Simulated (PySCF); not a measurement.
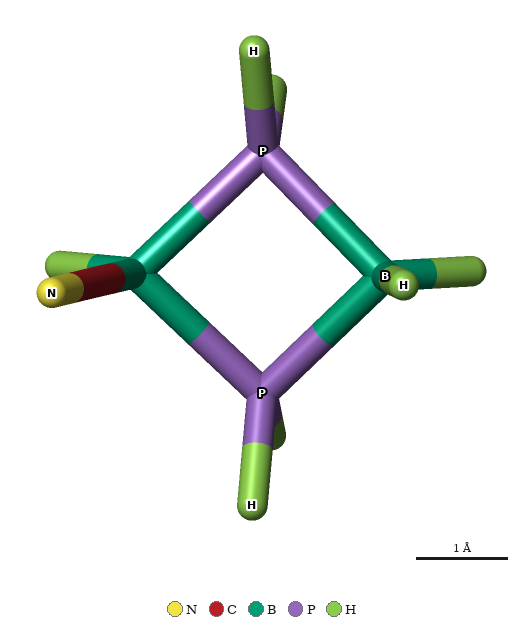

*The structure as given in the input (stick view, seen at a tilt).*

Bond lengths as drawn: B–C 1.54 Å, B–H 1.18 to 1.19 Å, B–P 1.96 Å, C–N 1.15 Å and H–P 1.39 Å.

## Excited-state calculation of CH$_{7}$B$_{2}$NP$_{2}$

CH$_{7}$B$_{2}$NP$_{2}$, computed with TDDFT PBE0/STO-3G, vertical, gas phase, core orbitals frozen in the response (PySCF 2.14.0).

The geometry comes from this level: GFN2-xTB. It belongs to a series of runs on one base structure; here: PBE0/STO-3G; 25 states; grid level 1.

### The input
```
{"job": {"kind": "uv", "xc": "PBE0", "basis": "STO-3G", "nstates": 25, "ntriplets": 5, "tda": false, "grid": 1}, "charge": 0, "multiplicity": 1}
N     -2.257458    -1.089179     1.908835
C     -1.757066    -0.801378     0.916358
B     -1.076651    -0.413711    -0.411569
P     -0.276924     1.363907    -0.189845
B      1.420110     0.561211     0.358351
P      0.752670    -1.120655    -0.383083
H     -1.723948    -0.606202    -1.382921
H     -0.922461     2.322334     0.581247
H     -0.244178     2.094583    -1.371209
H      2.388210     1.000932    -0.155254
H      1.453619     0.483862     1.541779
H      1.228337    -1.448341    -1.646637
H      1.011353    -2.346876     0.216219
```

The first line tells a small driver script what to run in PySCF; the rest is the geometry in Å.

Hardware: 1 CPU thread, shared host.

Launch command:
```bash
OMP_NUM_THREADS=1 python <driver script> task.json out
```

### The program's output
```
final grid: 50792 points
cycle   1  E = -819.5069214654  dE =  4.879e-01  |g| = 4.461e-01  |ddm| = 4.540e+00
cycle   2  E = -819.3829049733  dE =  1.240e-01  |g| = 8.493e-01  |ddm| = 1.485e+00
cycle   3  E = -819.5763700891  dE = -1.935e-01  |g| = 1.208e-01  |ddm| = 8.943e-01
cycle   4  E = -819.5810496583  dE = -4.680e-03  |g| = 1.876e-02  |ddm| = 1.941e-01
cycle   5  E = -819.5811652479  dE = -1.156e-04  |g| = 1.858e-03  |ddm| = 2.944e-02
cycle   6  E = -819.5811669075  dE = -1.660e-06  |g| = 4.201e-04  |ddm| = 4.465e-03
cycle   7  E = -819.5811669766  dE = -6.908e-08  |g| = 9.113e-05  |ddm| = 8.119e-04
cycle   8  E = -819.5811669791  dE = -2.503e-09  |g| = 2.180e-05  |ddm| = 1.445e-04
cycle   9  E = -819.5811669793  dE = -1.553e-10  |g| = 3.048e-06  |ddm| = 3.277e-05
converged SCF energy = -819.5811669793

Static polarisability (au): isotropic 41.229, principal 32.107 45.607 45.973

Singlet excitations
state   eV       nm        f      main configurations
  1   8.5328    145.3   0.00178   H->L 0.65, H-3->L 0.15, H-1->L+1 0.11
  2   9.1551    135.4   0.01754   H-1->L 0.48, H->L+1 0.36
  3   9.2342    134.3   0.00233   H-1->L+1 0.44, H-2->L 0.24, H->L 0.21
  4   9.2957    133.4   0.01607   H-2->L 0.68, H-1->L+1 0.26
  5   9.7034    127.8   0.00936   H-2->L+1 0.77, H->L+1 0.09, H-2->L+2 0.09
  6  10.0696    123.1   0.00521   H-3->L 0.78, H->L 0.12
  7  10.1048    122.7   0.00201   H->L+2 0.68, H->L+1 0.20
  8  10.4956    118.1   0.00452   H-1->L+2 0.79, H-1->L+1 0.10
  9  10.6667    116.2   0.05911   H-3->L+1 0.32, H->L+2 0.22, H->L+1 0.20
 10  10.9125    113.6   0.00440   H-2->L+2 0.47, H-5->L 0.32, H-3->L+1 0.10
 11  10.9559    113.2   0.00114   H-4->L 0.98
 12  10.9739    113.0   0.04420   H-5->L 0.61, H-2->L+2 0.30
 13  11.3814    108.9   0.02721   H-5->L+1 0.83
 14  11.4100    108.7   0.01695   H-4->L+1 0.84
 15  11.5303    107.5   0.01852   H-3->L+2 0.54, H-6->L 0.17, H->L+3 0.13
 16  11.5627    107.2   0.02230   H->L+3 0.64, H-3->L+2 0.23
 17  11.6732    106.2   0.01009   H-5->L+2 0.40, H->L+4 0.28, H-6->L+1 0.18
 18  11.6861    106.1   0.00079   H-6->L+1 0.49, H-5->L+2 0.09, H->L+4 0.09
 19  11.7267    105.7   0.39462   H-6->L 0.33, H-1->L 0.17, H->L+3 0.15
 20  11.8743    104.4   0.00050   H->L+4 0.43, H-5->L+2 0.41, H->L+5 0.10
 21  11.8745    104.4   0.02850   H-4->L+2 0.96
 22  11.9691    103.6   0.00080   H-1->L+3 0.83
 23  12.1578    102.0   0.01716   H->L+5 0.65
 24  12.2641    101.1   0.02679   H-1->L+4 0.29, H->L+6 0.16, H-2->L+3 0.13
 25  12.3225    100.6   0.00466   H-2->L+3 0.65, H->L+6 0.17

Triplet excitations (Tamm-Dancoff, eV): 6.9670 7.6333 7.6913 7.7246 8.0078
```

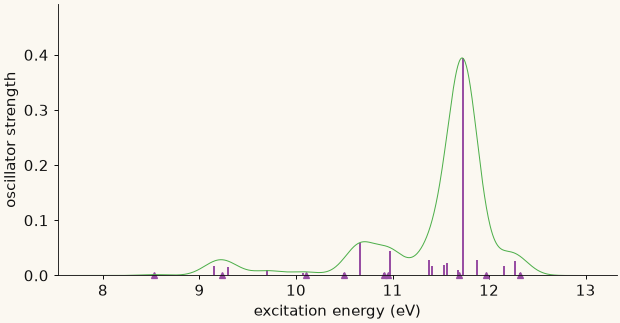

*Computed excitations as sticks (degenerate states added up, dark ones marked on the axis), with a Gaussian envelope of 0.35 eV full width at half maximum, scaled to the tallest.*

Of the 25 states the lowest lies at 8.53 eV (f = 0.002); the strongest line is at 11.73 eV, or 106 nm (f = 0.395).

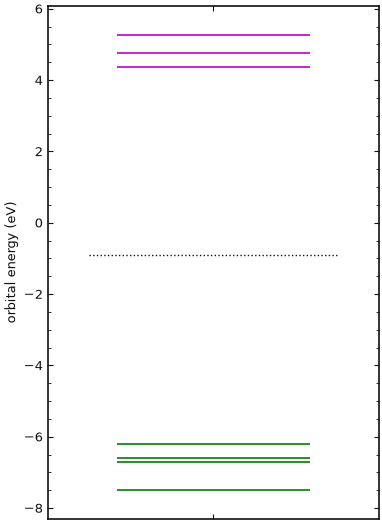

*Orbital energies near the frontier; the dotted line parts filled from empty levels, and levels within 0.02 eV of each other stand side by side.*

Highest filled −6.20 eV, lowest empty 4.36 eV, 10.56 eV apart.

### Results in brief

```json
{"quantity": "outcome", "value": "converged"}
{"quantity": "total energy", "value": "−819.581167 hartree"}
{"quantity": "HOMO", "value": "−6.20 eV"}
{"quantity": "LUMO", "value": "4.36 eV"}
{"quantity": "dipole moment", "value": "4.53 D"}
{"quantity": "mean polarisability", "value": "41.23 a.u."}
{"quantity": "lowest singlet excitation", "value": "8.53 eV"}
{"quantity": "wall time", "value": "4.5 s"}
{"quantity": "peak memory", "value": "0.34 GiB"}
```

### Notes

Settings chosen away from the usual ones: PBE0/STO-3G; 25 states; grid level 1.

Hardware used: one thread of Arm Neoverse V1. The machine was shared with other jobs.
